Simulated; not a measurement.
## Single-point calculation of CH9NSi2

The run: single-point calculation of CH9NSi2, SMILES C[SiH2]N[SiH3]. Method and program: HF/cc-pVDZ, RHF.

A bond length was changed on purpose from its optimised value.

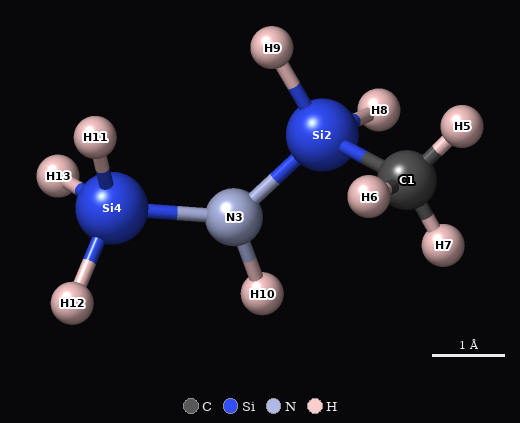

**Figure 1.** The input geometry (ball-and-stick view, seen at a tilt; atoms are numbered from 1 in the order of the input). Bond lengths as drawn: C–H 1.09 Å, C–Si 1.87 Å, H–N 1.31 Å, H–Si 1.48 to 1.49 Å and N–Si 1.72 to 1.73 Å.

### Input file
```yaml
crystal:
  periodic: [false, false, false]
  atoms:
    - {symbol: C, position_ang: [0.290356, 2.108340, -0.559102]}
    - {symbol: Si, position_ang: [-0.674544, 0.521040, -0.729302]}
    - {symbol: "N", position_ang: [0.073056, -0.808160, 0.086898]}
    - {symbol: Si, position_ang: [-0.512344, -1.699860, 1.440898]}
    - {symbol: H, position_ang: [-0.208844, 2.921440, -1.093602]}
    - {symbol: H, position_ang: [0.387056, 2.395140, 0.490698]}
    - {symbol: H, position_ang: [1.295556, 2.002440, -0.975902]}
    - {symbol: H, position_ang: [-0.823044, 0.214840, -2.181402]}
    - {symbol: H, position_ang: [-2.026844, 0.669540, -0.128602]}
    - {symbol: H, position_ang: [1.189600, -1.253400, -0.443100]}
    - {symbol: H, position_ang: [-1.496244, -0.851860, 2.160098]}
    - {symbol: H, position_ang: [0.616656, -2.043360, 2.348298]}
    - {symbol: H, position_ang: [-1.181744, -2.977960, 1.066398]}
basis:
  gaussian: {orbitals: cc-pVDZ}
total_charge: 0
hamiltonian: {xc: hf}
accuracy: high
output: {orbitals: {seedname: orbitals}}
```

Run as:
```bash
dft run input.yaml --threads 1 --pin off --max-ram 2610MiB --events-out events.jsonl --progress --plain --runs-dir runs
```

### Log
```
Functional definition: HF
  name "HF"
  exchange = exact_x
  correlation = 0
2686 factors; integrals over basis functions are off by at most 3.9e-9 eV
mean field evaluation 1: about -18375.8396 eV, gradient 3.4e1 eV
mean field evaluation 2: about -18375.9154 eV, gradient 3.4e1 eV
mean field evaluation 4: about -18379.0863 eV, gradient 4.0e0 eV
mean field evaluation 8: about -18379.1470 eV, gradient 2.2e-4 eV
mean field -18379.14700696 eV, -675.4211946724 hartree, gradient 2.4e-8 eV, S^2 0.000000; 0 other end points of the search recorded, 0 dependent functions left out
reference -18379.14700696 eV, -675.4211946724 hartree; 25, 25 occupied and 84, 84 virtual orbitals, 2686 factors
Total energy: -18379.14700696 eV, -675.4211946724 hartree
```

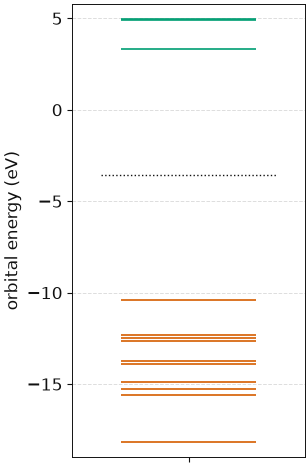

**Figure 2.** Orbital energies near the frontier; the dotted line parts filled from empty levels, and levels within 0.02 eV of each other stand side by side. Highest filled −10.39 eV, lowest empty 3.31 eV, 13.70 eV apart.

### Summary

| quantity | value |
| --- | --- |
| outcome | converged |
| total energy | −675.421195 hartree |
| basis functions | 109 |
| SCF solution under orbital rotations | stable |
| HOMO | −10.39 eV |
| LUMO | 3.31 eV |
| hardware | 1 thread of Intel Xeon @ 2.50GHz (Skylake/Cascade Lake), 16 GiB of memory available, shared host |
| wall time | 6.9 s |
| peak memory | 0.4 GiB |
